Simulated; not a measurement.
## Na2Li2TeS (built on the sites of a database entry of NaLiS): phonon inputs changed

Which inputs matter for the phonons of Na2Li2TeS (built on the sites of a database entry of NaLiS), and which break the run?

Main program and level: unnamed code; DFT PBEsol, scalar-relativistic, plane waves, norm-conserving pseudopotentials.

The structure was built from a prototype and need not be the compound's stable phase.

In doubt: the program warns that the response may not be converged on this k-mesh, which bears on the force constants and all frequencies.

**1. Set-up**

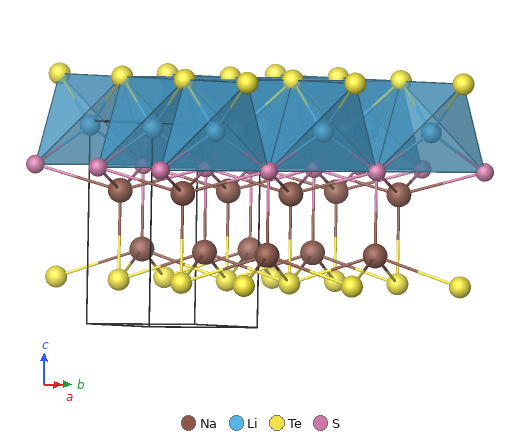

The cell as given, slightly off an axis (sodium brown, lithium blue, tellurium yellow, sulfur pink). 2×2×1 cells are drawn. Some periodic images of atoms are drawn too.

**2. Zone-centre response**

The cell comes from relaxations at this level that are not shown. The zone centre is the only wavevector solved here; it holds the modes that light can see, as far as symmetry allows. The response to a homogeneous field gives the Born charges and the dielectric tensor.

File input.yaml:

```yaml
crystal:
  lattice:
    - [4.2510335005, 0.0, 0.0]
    - [0.0, 4.2510335005, 0.0]
    - [0.0, 0.0, 6.9131301767]
  atoms:
    - { symbol: Na, position: [0.5, 0.0, 0.66488334] }
    - { symbol: Na, position: [0.0, 0.5, 0.3696968354] }
    - { symbol: Li, position: [0.5, 0.5, -0.0220278723] }
    - { symbol: Li, position: [0.0, 0.0, -0.0220278723] }
    - { symbol: Te, position: [0.5, 0.0, 0.2247998291] }
    - { symbol: S, position: [0.0, 0.5, 0.7846757399] }
kpoints:
  mp_grid: { grid: [8, 8, 4] }
hamiltonian:
  xc: pbesol
  pseudopotentials: { kind: nc }
scf:
  occupations: { method: fixed }
output:
  eigenvalues: true
phonons:
  method: dfpt
  dielectric: true
  rigid_motions: translations
```

Run with:

```console
$ dft run input.yaml --threads 8 --pin off --max-ram 14336MiB --backend cpu --events-out ev --progress --plain --runs-dir out
```

Numbers of over 12 decimals in the logs are rounded to 6 here.

Log:

```text
Engine: dft, aarch64-unknown-linux-gnu
Pseudopotentials: kind: nc
Pseudopotential: Na, nc, valence charge 9, recommended cutoff 1197.300995 eV (normal), Na.nc.paw (PseudoDojo's, or run here from an input of PseudoDojo's: the run reads no file of this project's for it)
Pseudopotential: Li, nc, valence charge 3, recommended cutoff 1006.821291 eV (normal), Li.nc.paw (PseudoDojo's, or run here from an input of PseudoDojo's: the run reads no file of this project's for it)
Pseudopotential: Te, nc, valence charge 16, recommended cutoff 1120 eV (normal), Te.nc.paw (PseudoDojo's, or run here from an input of PseudoDojo's: the run reads no file of this project's for it)
Pseudopotential: S, nc, valence charge 6, recommended cutoff 707.496042 eV (normal), S.nc.paw (PseudoDojo's, or run here from an input of PseudoDojo's: the run reads no file of this project's for it)
Functional definition: PBEsol
  exchange = pbesol_x
  correlation = pbesol_c
Crystal: 6 atoms, lattice volume = 124.929 Å³
Basis set: ecut = 1197.300995 eV, 11723 PW (Γ), exchange–correlation on 96×96×160 points (8 copies of the dense FFT grid, shifted against one another)
Bands: 29, of which v1, the nominal top of the filled ones, is band 23 counted from 1 (22 counted from 0)
Symmetry: 8 space group operations
k-points: 132 of 256 (irreducible under 1 space group operation, time reversal used)
Non-local potential: Na, projectors of the file, l = 0: 2, l = 1: 2
Non-local potential: Li, projectors of the file, l = 0: 2, l = 1: 2
Non-local potential: Te, projectors of the file, l = 0: 3, l = 1: 2, l = 2: 2, l = 3: 2
Non-local potential: S, projectors of the file, l = 0: 2, l = 1: 2, l = 2: 2
Initial density: superposition of atomic densities (chi_scale 0.1, normalization cell, long waves kept (reshape's long-wave potential 0.06 eV rms))
Initial wavefunctions: pseudopotential atomic-orbital guess
Functional: x = pbesol(κ = 0.804, μ = 0.123457), c = pbesol(β = 0.046)
SCF iter   1: F=—  HF=-6026.483989 eV  |F-HF|=—  |Δ(HF+E_count)|=         —  Δρ=5.02e-2  dr2=2.19e0  ethr=3.10e-3  ⟨swp⟩=5.0  Hψ=13902  notcnv=0  defer=508
preconditioner: auto → Resta (q_TF=auto, 2.310 Å⁻¹)  ε∞=3.4  [insulator: Δε(μ)=1.455 eV  Ē_g=8.600 eV  n_scr=28 (ndim 8)  ℏωp=13.3 eV  f_vac=0.000  ε∞_Penn≈3.4]
SCF iter   2: F=—  HF=-6025.643742 eV  |F-HF|=—  |Δ(HF+E_count)|=   8.40e-1  Δρ=1.67e-2  dr2=3.40e-1  ethr=3.10e-3  ⟨swp⟩=2.7  Hψ=8231  notcnv=0  defer=522
SCF iter   3: F=—  HF=-6025.529795 eV  |F-HF|=—  |Δ(HF+E_count)|=   1.14e-1  Δρ=5.36e-3  dr2=2.73e-2  ethr=7.39e-4  ⟨swp⟩=3.0  Hψ=7217  notcnv=0  defer=526
SCF iter   4: F=—  HF=-6025.533620 eV  |F-HF|=—  |Δ(HF+E_count)|=   3.83e-3  Δρ=8.55e-4  dr2=1.10e-3  ethr=5.93e-5  ⟨swp⟩=2.6  Hψ=5403  notcnv=0  defer=528
SCF iter   5: F=—  HF=-6025.534013 eV  |F-HF|=—  |Δ(HF+E_count)|=   3.92e-4  Δρ=2.87e-4  dr2=1.01e-4  ethr=2.39e-6  ⟨swp⟩=2.0  Hψ=6366  notcnv=0  defer=528
SCF iter   6: F=—  HF=-6025.534061 eV  |F-HF|=—  |Δ(HF+E_count)|=   4.84e-5  Δρ=9.67e-5  dr2=9.78e-6  ethr=2.20e-7  ⟨swp⟩=2.0  Hψ=6150  notcnv=0  defer=528
SCF iter   7: F=—  HF=-6025.534064 eV  |F-HF|=—  |Δ(HF+E_count)|=   2.66e-6  Δρ=2.75e-5  dr2=1.07e-6  ethr=2.13e-8  ⟨swp⟩=2.0  Hψ=6102  notcnv=0  defer=399
SCF iter   8: F=—  HF=-6025.534207 eV  |F-HF|=—  |Δ(HF+E_count)|=   1.44e-4  Δρ=6.36e-6  dr2=5.01e-8  ethr=2.34e-9  ⟨swp⟩=2.0  Hψ=6314  notcnv=0  defer=317
SCF iter   9: F=—  HF=-6025.534207 eV  |F-HF|=—  |Δ(HF+E_count)|=   2.20e-8  Δρ=1.35e-6  dr2=2.79e-9  ethr=1.09e-10  ⟨swp⟩=2.0  Hψ=6102  notcnv=0  defer=317
SCF iter  10: F=—  HF=-6025.534207 eV  |F-HF|=—  |Δ(HF+E_count)|=   1.04e-9  Δρ=4.58e-7  dr2=2.38e-10  ethr=6.07e-12  ⟨swp⟩=2.0  Hψ=6068  notcnv=0  defer=317
SCF iter  11: F=-6025.534207 eV  HF=-6025.534207 eV  |F-HF|=7.28e-12  |Δ(HF+E_count)|=  2.00e-11  Δρ=1.98e-7  dr2=2.06e-11  ethr=1.00e-12  ⟨swp⟩=16.2  Hψ=29565  notcnv=0
SCF 1 converged in 11 iterations: F = -6025.534207 eV  dr2 = 2.06e-11
DFPT response loops at Γ: preconditioner auto → Resta (q_TF=auto, 2.310 Å⁻¹)  ε∞=5.6 (no band partly filled); β = 1.00, the filter's whole step (`scf.mixing.beta` (0.50) is not read by the response loops at its default; to damp them type it under 1.00, their step now; it binds the ground state too); Broyden in place of MSR1
── the response to a field inside a basis, on 8×8×4 k-points: an SCF that follows is theirs, and a resumed run solves both again ──
Bands: 24, of which v1, the nominal top of the filled ones, is band 23 counted from 1 (22 counted from 0)
k-points: 20 of 256 (time reversal used)
Initial density: handed on by an earlier stage of this run
Initial wavefunctions: pseudopotential atomic-orbital guess (no wavefunctions were taken with the density)
Eigensolver: Dense (20 Hₖ)
SCF iter   1: F=—  HF=-6025.498362 eV  |F-HF|=—  |Δ(HF+E_count)|=         —  Δρ=1.89e-4  dr2=5.38e-6  ethr=1.00e-1
preconditioner: auto → Resta (q_TF=auto, 2.310 Å⁻¹)  ε∞=4.5  [insulator: Δε(μ)=2.382 eV  Ē_g=7.140 eV  n_scr=28 (ndim 8)  ℏωp=13.3 eV  f_vac=0.014  ε∞_Penn≈4.5]
SCF iter   2: F=—  HF=-6025.498367 eV  |F-HF|=—  |Δ(HF+E_count)|=   5.55e-6  Δρ=9.43e-5  dr2=1.41e-6  ethr=1.17e-8
SCF iter   3: F=-6025.498370 eV  HF=-6025.498370 eV  |F-HF|=1.47e-8  |Δ(HF+E_count)|=   2.30e-6  Δρ=6.00e-6  dr2=3.13e-8  ethr=3.07e-9
SCF 1 converged in 3 iterations: F = -6025.498370 eV  dr2 = 3.13e-8
DFPT response loops at Γ: preconditioner auto → Resta (q_TF=auto, 2.310 Å⁻¹)  ε∞=5.0 (no band partly filled); β = 1.00, the filter's whole step (`scf.mixing.beta` (0.50) is not read by the response loops at its default; to damp them type it under 1.00, their step now; it binds the ground state too); Broyden in place of MSR1
WARN: field response: ε∞ stands inside a basis, on 8×8×4 points; the force constants stand on the 8×8×4 k-mesh, whose period is 13.24 times the interband length at k = (0.0000, 0.0000, 0.0000), direct gap 2.006 eV, under 14: take them and everything formed from them as unconverged, and compare with a denser kpoints.mp_grid
SCF converged after 11 iterations
Free energy (F): -6025.534207 eV
Harris-Foulkes:  -6025.534207 eV  (|F-HF|=7.28e-12)
Internal energy: -6025.534207 eV  (E = F + TS)
E sigma→0 (E₀):  -6025.534207 eV
Fermi energy:    4.251102 eV
--- Per-component energies (eV) ---
  E_band       = -879.803317
  E_kinetic    = 3448.174262
  E_local      = -5309.040317  (includes V_loc(G=0)·N_el)
  E_nonlocal   = -1814.740012
  E_hartree    = 1943.163469
  E_xc         = -1207.110155
  E_vxc        = -1090.524140  (∫ρ·V_xc dr)
  E_ewald      = -3085.981454
  E_smearing   = -0.000000  (= −TS)
  E_closure    = -0.000000  (closes the sum)
  Σ components = -6025.534207   (vs F -6025.534207, Δ=0.00e0)
--- Band table (eV; the first three rows and the last of 132) ---
  k-point 0: bands = [... 19 lower, 2.6690, 3.5887, 4.1675, 4.1675, 6.1738, 7.3094, 8.9500, 9.6960, ... 2 higher]
  k-point 1: bands = [... 19 lower, 2.6977, 3.0750, 4.1015, 4.1015, 6.7076, 7.6016, 8.8619, 9.8245, ... 2 higher]
  k-point 2: bands = [... 19 lower, 2.7287, 2.7287, 4.0344, 4.0344, 7.1725, 8.3284, 8.7922, 8.9401, ... 2 higher]
  k-point 131: bands = [... 19 lower, 2.1315, 2.1315, 2.3713, 2.5034, 7.7385, 8.0196, 9.1322, 9.1322, ... 2 higher]
--- Phonons (Γ-DFPT): 11 representative perturbations + reference, on 132 of 256 k-points (Σ response iterations 42) ---
  k mesh reduced under 1 symmetry operation, with k and −k counted as one. Each operation leaves every solved perturbation unchanged. A smaller set is not considered because the run solves the response to a homogeneous field
  ASR residual: 3.099e-2 → 0.000e0 eV/Å²; symmetrization residual: 7.483e-6 eV/Å²
  ASR residual per site (eV/Å²): 2.87e-2 3.10e-2 1.47e-5 1.47e-5 2.18e-4 2.28e-5
  Γ frequencies (cm⁻¹): 0.00 0.00 0.00 84.86 84.86 114.92 114.92 139.66 150.29 150.29 168.30 187.55 276.00 276.00 310.86 379.69 379.69 393.94
  ε∞ (high-frequency dielectric tensor):
        4.745877     0.000000     0.000000
        0.000000     4.745877     0.000000
        0.000000     0.000000     4.559598
  ε⁰ (static dielectric tensor: ions relaxed, cell fixed):
       13.728765    -0.000000     0.000000
       -0.000000    13.728765     0.000000
        0.000000     0.000000     9.026850
  ε⁰ − ε∞ (ionic part):
        8.982888    -0.000000     0.000000
       -0.000000     8.982888     0.000000
        0.000000     0.000000     4.467253
  softest optical mode at Γ: 84.86 cm⁻¹; the repairs (sum rule, projections) moved no ω² at Γ by more than (19.28 cm⁻¹)²
  Born effective charges Z* (e; rows j = field, columns β = displacement):
    site 0:
         1.13279    0.00000   -0.00000
         0.00000    1.13279    0.00000
        -0.00000    0.00000    1.38012
    site 1:
         1.15135    0.00000   -0.00000
         0.00000    1.15135    0.00000
        -0.00000    0.00000    1.13496
    site 2:
         0.91464    0.00000   -0.00000
         0.00000    0.86418    0.00000
        -0.00000    0.00000    0.69222
    site 3:
         0.86418    0.00000   -0.00000
         0.00000    0.91464    0.00000
        -0.00000    0.00000    0.69222
    site 4:
        -1.83476    0.00000   -0.00000
         0.00000   -1.83476    0.00000
        -0.00000    0.00000   -1.81836
    site 5:
        -2.22821    0.00000    0.00000
         0.00000   -2.22821    0.00000
         0.00000    0.00000   -2.08115
  Z* charge neutrality: 1.318e-2 e pre-enforcement
  solved inside a basis spanned on kpoints, on 8×8×4 k-points, its susceptibility summed on 12×12×8: ε∞ is read to err by 1.6e-2, Z* by 2.7e-2 e (field_mesh: kpoints solves on kpoints); Z* is corrected for what the basis lacks
  optical modes at Γ without the LO–TO term, one row a degenerate level:
      ω (cm⁻¹)  modes    IR ((D/Å)²/amu)
         84.86      2             4.7265
        114.92      2             1.4130
        139.66      1             2.0662
        150.29      2             2.1353
        168.30      1             0.0040
        187.55      1             4.7222
        276.00      2            13.6425
        310.86      1             0.0000
        379.69      2             2.2090
        393.94      1             3.3122
  optical modes at Γ + LO–TO along q̂ = [1.0000, 0.0000, 0.0000]:
      ω (cm⁻¹)  modes    IR ((D/Å)²/amu)
         84.86      1             2.3632
        102.12      1             0.2361
        114.92      1             0.7065
        125.46      1             0.4626
        139.66      1             2.0662
        150.29      1             1.0677
        163.73      1             1.0610
        168.30      1             0.0040
        187.55      1             4.7222
        276.00      1             6.8213
        310.86      1             0.0000
        320.25      1             7.0575
        379.69      1             1.1045
        388.83      1             3.2460
        393.94      1             3.3122
  optical modes at Γ + LO–TO along q̂ = [0.0000, 1.0000, 0.0000]:
      ω (cm⁻¹)  modes    IR ((D/Å)²/amu)
         84.86      1             2.3632
        102.12      1             0.2361
        114.92      1             0.7065
        125.46      1             0.4626
        139.66      1             2.0662
        150.29      1             1.0677
        163.73      1             1.0610
        168.30      1             0.0040
        187.55      1             4.7222
        276.00      1             6.8213
        310.86      1             0.0000
        320.25      1             7.0575
        379.69      1             1.1045
        388.83      1             3.2460
        393.94      1             3.3122
  optical modes at Γ + LO–TO along q̂ = [0.0000, 0.0000, 1.0000]:
      ω (cm⁻¹)  modes    IR ((D/Å)²/amu)
         84.86      2             4.7265
        114.92      2             1.4130
        150.29      2             2.1353
        150.32      1             0.2897
        168.32      1             0.0005
        233.98      1             4.9793
        276.00      2            13.6425
        310.86      1             0.0000
        379.69      2             2.2090
        412.74      1             4.8350
```

Wall time 10 min (8 threads of Arm Neoverse N1, shared host); peak memory 8 GiB.

Numbers from this step:

```
gap on the k-mesh                                       : 1.923 eV
volume per atom                                         : 20.82 Å³
sum-rule residual before enforcement                    : 0.03099 eV/Å²
miss of the charge sum rule                             : 0.01318 e
estimated error of the dielectric tensor                : 0.01566
estimated error of the Born charges                     : 0.02725 e
point group                                             : 4mm
highest optical mode at the zone centre (no LO-TO term) : 393.9 cm⁻¹
lowest optical zone-centre mode                         : 84.86 cm⁻¹
mean high-frequency dielectric constant                 : 4.684
largest Born charge (third of the trace)                : -2.179 e
mean static dielectric constant                         : 12.16
top of the zone-centre spectrum with the field          : 412.7 cm⁻¹
```

Without the LO-TO term. Patterns of degenerate modes are one choice out of their space. The modes at Γ (shares of kinetic energy by element, %):

| mode | frequency (cm⁻¹) | symmetry | Na % | Li % | Te % | S % |
| --- | --- | --- | --- | --- | --- | --- |
| 1 | 0.0 | acoustic | 21 | 6 | 58 | 15 |
| 2 | 0.0 | acoustic | 21 | 6 | 58 | 15 |
| 3 | 0.0 | acoustic | 21 | 6 | 58 | 15 |
| 4 | 84.9 | E | 87 | 1 | 10 | 2 |
| 5 | 84.9 | E | 87 | 1 | 10 | 2 |
| 6 | 114.9 | E | 3 | 8 | 19 | 70 |
| 7 | 114.9 | E | 3 | 8 | 19 | 70 |
| 8 | 139.7 | A1 | 65 | 1 | 30 | 4 |
| 9 | 150.3 | E | 89 | 0 | 11 | 0 |
| 10 | 150.3 | E | 89 | 0 | 11 | 0 |
| 11 | 168.3 | A1 | 73 | 1 | 9 | 17 |
| 12 | 187.6 | A1 | 38 | 0 | 1 | 61 |
| 13 | 276.0 | E | 0 | 87 | 1 | 13 |
| 14 | 276.0 | E | 0 | 87 | 1 | 13 |
| 15 | 310.9 | B1 | 0 | 100 | 0 | 0 |
| 16 | 379.7 | E | 1 | 98 | 1 | 0 |
| 17 | 379.7 | E | 1 | 98 | 1 | 0 |
| 18 | 393.9 | A1 | 3 | 91 | 1 | 4 |

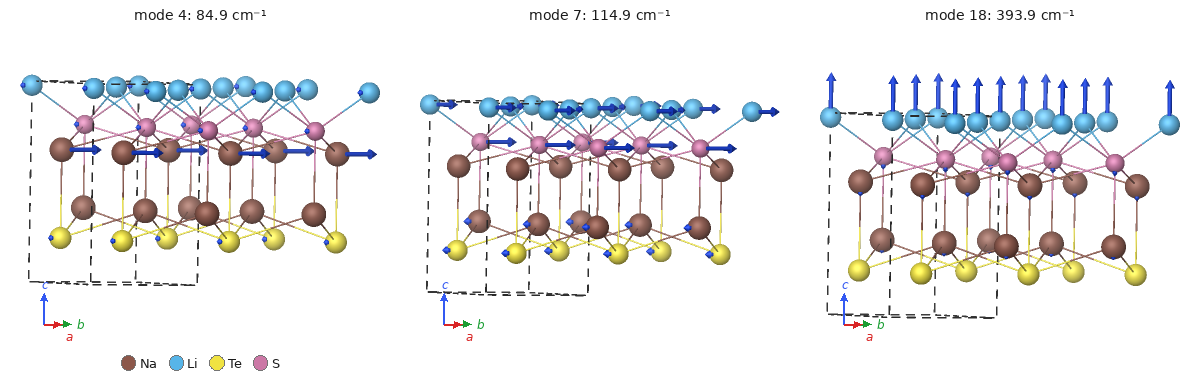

Displacement patterns of modes 4, 7 and 18 at Γ; arrows are exaggerated. 2×2×1 cells are drawn. Some periodic images of atoms are drawn too.

Before it was imposed, the acoustic sum rule was missed by 0.031 eV/Å² and the charge sum rule by 0.013 e. Small misses are needed for a sound result but don't prove that mesh and cutoff are converged. The lowest optical mode is real, 84.9 cm⁻¹.

The log warns of the k mesh: “the force constants stand on the 8×8×4 k-mesh, whose period is 13.24 times the interband length at k = (0.0000, 0.0000, 0.0000), direct gap 2.006 eV, under 14: take them and everything formed from them as unconverged”.

**3. Test: Raman by displacements**

The change under test: Raman by displacements. Against the base run the input also has a cap on SCF iterations.

Changes to input.yaml since step 2:

```diff
@@ -19,2 +19,3 @@
   occupations: { method: fixed }
+  max_iter: 80
 output:
@@ -22,4 +23,6 @@
 phonons:
-  method: dfpt
+  method: fd
   dielectric: true
   rigid_motions: translations
+  supercell: [1, 1, 1]
+  raman: true
```

Log:

```text
Error: invalid value for `phonons.raman`: set with method: fd — Raman tensors are formed of the response to a field inside a basis, which finite displacements do not solve; remove raman or use method: dfpt
```

It took 0.03 s on 8 threads; peak memory 0.032 GiB.

The program refused the input before any cycle.

The program's message: “Error: invalid value for `phonons.raman`: set with method: fd — Raman tensors are formed of the response to a field inside a basis, which finite displacements do not solve; remove raman or use method: …”

The fault put into the input: Raman tensors asked of finite displacements.

**4. Summary of results**

| Quantity | Value |
| --- | --- |
| highest optical mode at the zone centre (no LO-TO term), base | 394 cm⁻¹ |
| lowest optical zone-centre mode, base | 84.9 cm⁻¹ |

What this shows: With Raman by displacements the run was refused at the start: Raman tensors asked of finite displacements. With the field response the log warns that the k mesh is coarse for the force constants too, so the frequencies may not be converged. Spin-orbit coupling is left out, which can matter for the heavy elements here. The starting cell was built on a prototype and not taken from a measurement, so the phase need not exist. These are harmonic frequencies at zero temperature: anharmonic shifts, linewidths and thermal expansion are left out.

[Logs are printed without paths, hosts, clocks, repeated set-up lines and the standing remarks that a program may print on its own settings, such as how far it seeks lower states.]

[Hosts, paths, dates, database ids (printed as entryN), source tags and the programs' standing remarks are cut or masked in the printed files.]
